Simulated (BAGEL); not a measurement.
# HF/6-31G(d) (density fitting with qzvpp-jkfit, spherical functions) run of BH2ClO2 (SMILES OB(O)Cl)

Aim: the vertical ionisation energy of BH2ClO2 at HF/6-31G* (density fitting with qzvpp-jkfit, spherical functions), from 2 runs. 

Program for the calculation: BAGEL 1.2.2.

1 further run of the same task is left out (set aside as unsound or not needed).

## Step 1: Starting point

The species is BH2ClO2 (6 atoms), meant as a singlet with charge 0. As SMILES, `OB(O)Cl`. The coordinates come from a PBE0-D4/def2-TZVP relaxation. This is one conformer, not always the lowest.

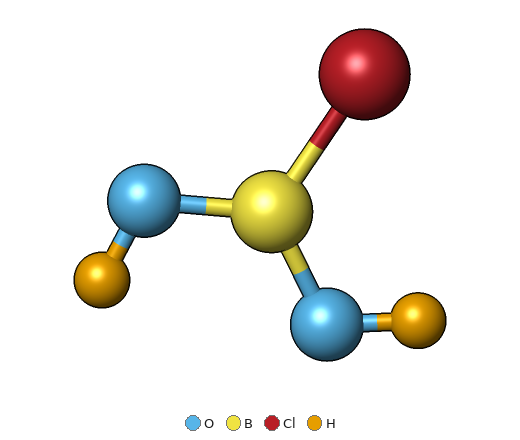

Viewed from a chosen angle; oxygen blue, boron yellow, chlorine red, hydrogen amber.

## Step 2: A single-point energy at HF/6-31G(d) (density fitting with qzvpp-jkfit, spherical functions)

The input, input.json:

```json
{ "bagel": [

{
  "title": "molecule",
  "basis": "6-31gs.json",
  "df_basis": "qzvpp-jkfit",
  "angstrom": true,
  "geometry": [
    { "atom": "O", "xyz": [       0.157800,       1.025400,      -0.442100 ] },
    { "atom": "B", "xyz": [      -0.128000,      -0.227600,      -0.007300 ] },
    { "atom": "O", "xyz": [       0.609200,      -0.813900,       0.958100 ] },
    { "atom": "Cl", "xyz": [      -1.481400,      -1.141400,      -0.691700 ] },
    { "atom": "H", "xyz": [      -0.434400,       1.336500,      -1.130000 ] },
    { "atom": "H", "xyz": [       1.319000,      -0.243000,       1.267000 ] }
  ]
},

{ "title": "hf" },

{ "title": "print", "file": "orbitals.molden", "orbitals": true }

]}
```

The basis set 6-31G* is read from a file made from the Basis Set Exchange's data (not shown).

Run with:

```bash
$ BAGEL_NUM_THREADS=1 BAGEL input.json > input.out
```

The program printed:

```text
* using 1 threads per process

  ===============================================================
  ===============================================================

  *** Geometry ***

  { "atom" : "O", "xyz" : [      0.298199,      1.937725,     -0.835448 ] },
  { "atom" : "B", "xyz" : [     -0.241885,     -0.430102,     -0.013795 ] },
  { "atom" : "O", "xyz" : [      1.151221,     -1.538048,      1.810547 ] },
  { "atom" : "Cl", "xyz" : [     -2.799440,     -2.156933,     -1.307124 ] },
  { "atom" : "H", "xyz" : [     -0.820897,      2.525619,     -2.135391 ] },
  { "atom" : "H", "xyz" : [      2.492549,     -0.459203,      2.394283 ] },

  Number of auxiliary basis functions:      393

  Since a DF basis is specified, we compute 2- and 3-index integrals:
    o Being stored without compression. Storage requirement is 0.013 GB

  Number of basis functions:       64
  Number of electrons      :       40

    * METHOD: MOLECULE                             0.11

  *** RHF ***

  === Nuclear Repulsion ===
   144.9028822971

      * DIIS with orbital gradients will be used.

  === RHF iteration (6-31gs.json) ===
      0       -634.98747269          0.02678258           0.03
      1       -635.13845363          0.01598493           0.02
      2       -635.20441530          0.00152230           0.02
      3       -635.20537213          0.00022986           0.02
      4       -635.20540378          0.00006067           0.02
      5       -635.20540647          0.00001674           0.02
      6       -635.20540668          0.00000674           0.02
      7       -635.20540670          0.00000217           0.02
      8       -635.20540670          0.00000052           0.02
      9       -635.20540670          0.00000020           0.02
     10       -635.20540670          0.00000006           0.02
     11       -635.20540670          0.00000002           0.02
     12       -635.20540670          0.00000001           0.02
    * SCF iteration converged.

    * Permanent dipole moment:
           (   -0.367640,    -0.835771,     0.135141) a.u.

    * METHOD: HF                                   0.40

    * METHOD: PRINT                                0.01

  ===============================================================
```

Wall time 0.68 s (1 thread of Arm Neoverse V2, shared host); peak memory 0.081 GiB.

## Step 3: The doublet cation, same level

The input, hf.json:

```json
{ "bagel": [

{
  "title": "molecule",
  "basis": "6-31gs.json",
  "df_basis": "qzvpp-jkfit",
  "angstrom": true,
  "geometry": [
    { "atom": "O", "xyz": [    0.157800,    1.025400,   -0.442100 ] },
    { "atom": "B", "xyz": [   -0.128000,   -0.227600,   -0.007300 ] },
    { "atom": "O", "xyz": [    0.609200,   -0.813900,    0.958100 ] },
    { "atom": "Cl", "xyz": [   -1.481400,   -1.141400,   -0.691700 ] },
    { "atom": "H", "xyz": [   -0.434400,    1.336500,   -1.130000 ] },
    { "atom": "H", "xyz": [    1.319000,   -0.243000,    1.267000 ] }
  ]
},
{
  "title": "uhf",
  "charge": 1,
  "nopen": 1
},
{
  "title": "print",
  "file": "orbitals.molden",
  "orbitals": true
}

]}
```

The basis set 6-31G* is read from a file made from the Basis Set Exchange's data (not shown).

Run with:

```bash
$ BAGEL_NUM_THREADS=1 BAGEL hf.json > hf.out
```

The program printed:

```text
* using 1 threads per process

  ===============================================================
  ===============================================================

  *** Geometry ***

  { "atom" : "O", "xyz" : [      0.298199,      1.937725,     -0.835448 ] },
  { "atom" : "B", "xyz" : [     -0.241885,     -0.430102,     -0.013795 ] },
  { "atom" : "O", "xyz" : [      1.151221,     -1.538048,      1.810547 ] },
  { "atom" : "Cl", "xyz" : [     -2.799440,     -2.156933,     -1.307124 ] },
  { "atom" : "H", "xyz" : [     -0.820897,      2.525619,     -2.135391 ] },
  { "atom" : "H", "xyz" : [      2.492549,     -0.459203,      2.394283 ] },

  Number of auxiliary basis functions:      393

  Since a DF basis is specified, we compute 2- and 3-index integrals:
    o Being stored without compression. Storage requirement is 0.013 GB

  Number of basis functions:       64
  Number of electrons      :       40

    * METHOD: MOLECULE                             0.11

  *** Open-shell HF ***

  === Nuclear Repulsion ===
   144.9028822971

      * DIIS with orbital gradients will be used.

  === UHF iteration (6-31gs.json) ===
      0       -634.54448461          0.05669432           0.05
      1       -634.70352381          0.03703249           0.05
      2       -634.76037023          0.02411413           0.05
      3       -634.79813674          0.00139570           0.05
      4       -634.79884930          0.00055449           0.05
      5       -634.79895701          0.00024755           0.05
      6       -634.79899714          0.00013659           0.05
      7       -634.79901425          0.00007690           0.05
      8       -634.79902211          0.00005291           0.05
      9       -634.79902701          0.00002967           0.05
     10       -634.79902863          0.00001297           0.05
     11       -634.79902888          0.00000551           0.05
     12       -634.79902893          0.00000229           0.05
     13       -634.79902894          0.00000100           0.05
     14       -634.79902894          0.00000039           0.05
     15       -634.79902894          0.00000021           0.05
     16       -634.79902894          0.00000013           0.05
     17       -634.79902894          0.00000010           0.05
     18       -634.79902894          0.00000006           0.05
     19       -634.79902894          0.00000003           0.05
     20       -634.79902894          0.00000002           0.05
     21       -634.79902894          0.00000001           0.05
     22       -634.79902894          0.00000001           0.05
    * SCF iteration converged.

    * S^2 (UHF) is 0.7572

    * Permanent dipole moment:
           (    0.884563,     0.000006,     0.773714) a.u.

    * METHOD: UHF                                  1.19

    * METHOD: PRINT                                0.01

  ===============================================================
```

Wall time 1.5 s (1 thread of Arm Neoverse V2, shared host); peak memory 0.081 GiB.

## Step 4: Results

Level: HF/6-31G* (density fitting with qzvpp-jkfit, spherical functions).

| quantity | value |
| --- | --- |
| singlet BH2ClO2: total energy | -635.20541 Eh |
| singlet BH2ClO2: dipole moment | 2.35 D |
| singlet BH2ClO2: HOMO energy | -12.58 eV |
| singlet BH2ClO2: LUMO energy | 5.58 eV |
| singlet BH2ClO2: HOMO–LUMO gap | 18.16 eV |
| doublet cation: total energy | -634.79903 Eh |
| doublet cation: ⟨S²⟩ | 0.757 |
| vertical ionisation energy (to the doublet cation) | 11.058 eV |

In words: Removing an electron at fixed nuclei costs 11.06 eV (255 kcal/mol). The negative HOMO energy of the first species, 12.58 eV, lies 1.52 eV above that difference.
